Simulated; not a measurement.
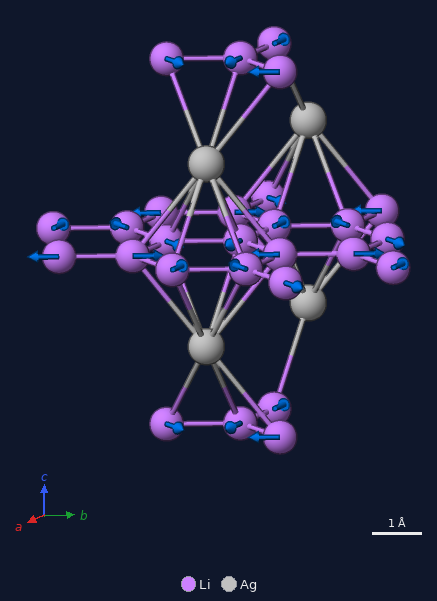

This is a relaxation of crystalline Li6Ag (a generated structure, set up in P6/mmm) (coarse preliminary run). The starting structure is drawn; blue arrows show the displacements (the part carried along by the change of the cell is left out), magnified 10 times.

The picture is a ball-and-stick view of the atoms within 4.2 Å of the atom that moves most (axes of the cell of the calculation), seen from a free direction.

Computed with DFT PBE, scalar-relativistic, plane waves, PAW. (plane-wave cutoff 420 eV; k-point mesh 6 × 6 × 4; occupations gaussian; smearing width 0.1 eV; no spin polarisation; cell and atoms relaxed; force threshold 0.04 eV/Å; at most 70 steps)

> Atoms of which element are displaced furthest, and by how much?

Lithium: up to 0.068 Å, against 0.000 Å for silver.

> What happened in the run?

The largest moves relative to the cell, 0.068 Å, are those of Li atoms. Ag stays in place. The volume changes by +117.7 %, with a = b 4.594 → 7.922 Å (+72.4 %), c 3.893 → 2.850 Å (−26.8 %). Among the contacts that change: Li–Li 1.529 → 2.773 Å, Ag–Ag 3.893 → 2.850 Å, Li–Li 3.893 → 2.850 Å, Li–Li 1.533 → 2.574 Å. Among the angles between lasting bonds that change: Ag–Li–Ag 103.6° → 57.9°, Li–Li–Ag 128.2° → 151.0°, Li–Li–Ag 72.0° → 64.1°. The space group stays P6/mmm (No. 191). Over 21 accepted moves (24 points after the start) the energy falls by 14.188 eV per cell of the calculation. Largest force component: 0.74 eV/Å at the start, 0.035 eV/Å at the end. The pressure goes from 46.99 to 0.12 GPa. The SCF was repeated 3 times at an unchanged geometry on a basis and grid sized afresh for the cell, which shifted the energy by 1.160 eV per cell of the calculation at most. The run took 89 s on 1 thread of Arm Neoverse V1, with other jobs on the host, peak memory 0.41 GiB.

Limits of the set-up: the k-point mesh may be coarse for a cell with partly filled bands.
